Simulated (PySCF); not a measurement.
## C₅H₁₀O₂Si: NMR shielding calculation

System: C₅H₁₀O₂Si.
Method: GIAO KT3/pcSseg-1 NMR shielding, non-relativistic, gas phase (PySCF 2.14.0).

The geometry comes from this level: GFN2-xTB. It belongs to a series of runs on one base structure; here: KT3/pcSseg-1; guess vsap. Figures and captions count atoms from 1; the log counts them from 0 in places.

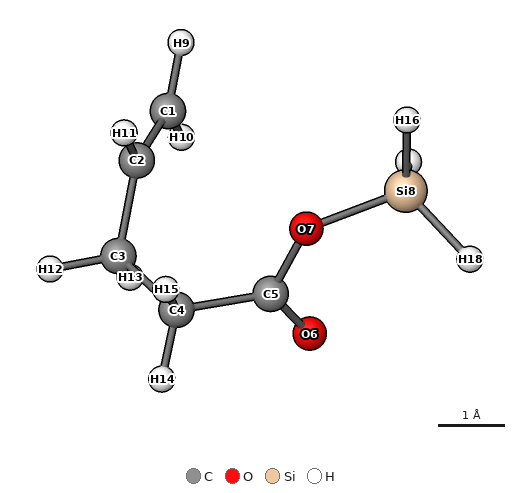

The structure as given in the input (ball-and-stick view, seen at a tilt; atoms are numbered from 1 in the order of the input). Bond lengths as drawn: C–C 1.32 to 1.54 Å, C–H 1.08 to 1.09 Å, C–O 1.20 to 1.32 Å, H–Si 1.46 Å and O–Si 1.66 Å.

Summary

```csv
quantity,value
outcome,converged
total energy,−643.936761 hartree
HOMO,−6.45 eV
LUMO,−0.98 eV
dipole moment,1.72 D
"isotropic shielding, C",18.5 to 145.4 ppm
"isotropic shielding, O",−87.9 to 139.2 ppm
"isotropic shielding, Si",410.7 ppm
"isotropic shielding, H",25.8 to 29.4 ppm
hardware,"1 CPU thread, shared host"
wall time,29 s
peak memory,0.75 GiB
```

Notes

Settings chosen away from the usual ones: KT3/pcSseg-1; guess vsap.

Input file
```
{"job": {"kind": "nmr", "xc": "KT3", "basis": "pcSseg-1", "pop": false, "scf": {"guess": "vsap"}}, "charge": 0, "multiplicity": 1}
C     -1.538391     1.449007    -0.787789
C     -1.613553     0.576280     0.198571
C     -1.615212    -0.908238     0.011851
C     -0.381615    -1.550388     0.674421
C      0.853226    -0.988414     0.015748
O      1.350276    -1.423224    -0.988881
O      1.328181     0.082149     0.635266
Si     2.580881     0.985390     0.020570
H     -1.529661     2.511069    -0.612023
H     -1.487092     1.134273    -1.817546
H     -1.657499     0.913097     1.226147
H     -2.511682    -1.336216     0.468824
H     -1.616834    -1.152374    -1.051894
H     -0.406578    -2.630316     0.526717
H     -0.363405    -1.315851     1.738871
H      2.602057     2.016730     1.047830
H      2.209489     1.473708    -1.301028
H      3.788655     0.169635    -0.017314
```

The first line tells a small driver script what to run in PySCF; the rest is the geometry in Å.

Launched with:
```bash
OMP_NUM_THREADS=1 python <driver script> task.json out
```

What the program printed
```
final grid: 144104 points
cycle   1  E = -620.0460460589  dE =  2.168e+01  |g| = 7.162e+00  |ddm| = 3.703e+01
cycle   2  E = -585.3675084380  dE =  3.468e+01  |g| = 1.331e+01  |ddm| = 3.819e+01
cycle   3  E = -629.6331584165  dE = -4.427e+01  |g| = 5.344e+00  |ddm| = 1.195e+01
cycle   4  E = -629.0460038060  dE =  5.872e-01  |g| = 5.334e+00  |ddm| = 1.462e+01
cycle   5  E = -641.4141928943  dE = -1.237e+01  |g| = 2.168e+00  |ddm| = 1.181e+01
cycle   6  E = -641.8210972054  dE = -4.069e-01  |g| = 2.366e+00  |ddm| = 4.827e+00
cycle   7  E = -643.8589572206  dE = -2.038e+00  |g| = 5.702e-01  |ddm| = 3.591e+00
cycle   8  E = -643.8674351751  dE = -8.478e-03  |g| = 5.469e-01  |ddm| = 9.225e-01
cycle   9  E = -643.9315521726  dE = -6.412e-02  |g| = 1.346e-01  |ddm| = 5.291e-01
cycle  10  E = -643.9361835659  dE = -4.631e-03  |g| = 4.759e-02  |ddm| = 1.593e-01
cycle  11  E = -643.9366010482  dE = -4.175e-04  |g| = 2.456e-02  |ddm| = 5.086e-02
cycle  12  E = -643.9367385912  dE = -1.375e-04  |g| = 9.406e-03  |ddm| = 2.573e-02
cycle  13  E = -643.9367566207  dE = -1.803e-05  |g| = 3.613e-03  |ddm| = 8.474e-03
cycle  14  E = -643.9367605766  dE = -3.956e-06  |g| = 1.573e-03  |ddm| = 6.438e-03
cycle  15  E = -643.9367611498  dE = -5.732e-07  |g| = 4.975e-04  |ddm| = 2.033e-03
cycle  16  E = -643.9367611970  dE = -4.715e-08  |g| = 2.614e-04  |ddm| = 7.439e-04
cycle  17  E = -643.9367612114  dE = -1.446e-08  |g| = 1.104e-04  |ddm| = 2.578e-04
cycle  18  E = -643.9367612142  dE = -2.763e-09  |g| = 1.949e-05  |ddm| = 1.069e-04
cycle  19  E = -643.9367612142  dE = -5.411e-11  |g| = 9.864e-06  |ddm| = 2.050e-05
converged SCF energy = -643.9367612142

GIAO shielding tensors (ppm)
atom      isotropic    diamagn.    paramagn.     s11        s22        s33       span
  0 C       73.618     254.987    -181.368    -25.451     90.367    155.940    181.391
  1 C       48.972     257.637    -208.664    -59.551     53.579    152.890    212.441
  2 C      145.420     249.069    -103.649    134.543    143.851    157.867     23.324
  3 C      144.845     250.901    -106.056    130.795    139.756    163.985     33.190
  4 C       18.518     253.194    -234.676    -73.340     52.861     76.033    149.373
  5 O      -87.930     404.645    -492.575   -299.004   -220.453    255.667    554.671
  6 O      139.246     402.161    -262.915      5.687    204.084    207.967    202.281
  7 Si     410.653     883.280    -472.627    381.545    387.278    463.136     81.591
  8 H       26.698      31.137      -4.439     23.409     26.337     30.348      6.939
  9 H       26.591      32.991      -6.400     22.976     26.649     30.150      7.174
 10 H       25.774      33.636      -7.862     23.370     26.382     27.571      4.201
 11 H       29.055      28.929       0.126     25.241     27.255     34.670      9.429
 12 H       29.404      32.410      -3.006     26.511     28.518     33.182      6.671
 13 H       29.311      29.900      -0.590     25.947     27.602     34.383      8.436
 14 H       29.293      31.931      -2.638     26.375     28.631     32.874      6.500
 15 H       27.534      30.724      -3.190     24.224     26.333     32.045      7.821
 16 H       27.021      31.410      -4.389     23.562     26.346     31.156      7.594
 17 H       26.999      29.357      -2.357     23.687     25.185     32.126      8.440
```

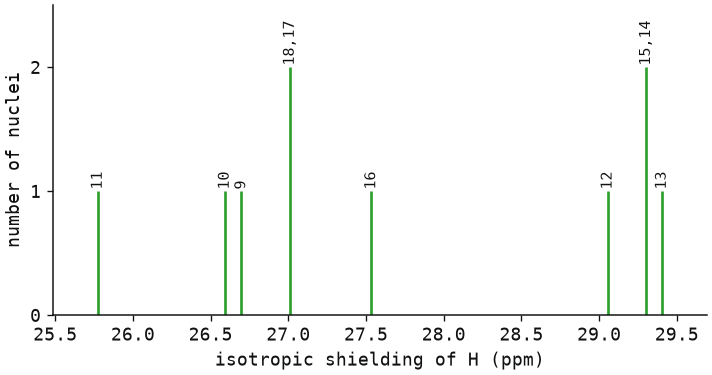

Isotropic shieldings of the hydrogen nuclei in this fixed geometry, labelled by atom number; shielding grows to the right, so chemical shift grows to the left. The least shielded is H11 (25.8 ppm), the most shielded H13 (29.4 ppm).

Hardware: one thread of AMD EPYC 9R45. The machine was shared with other jobs.
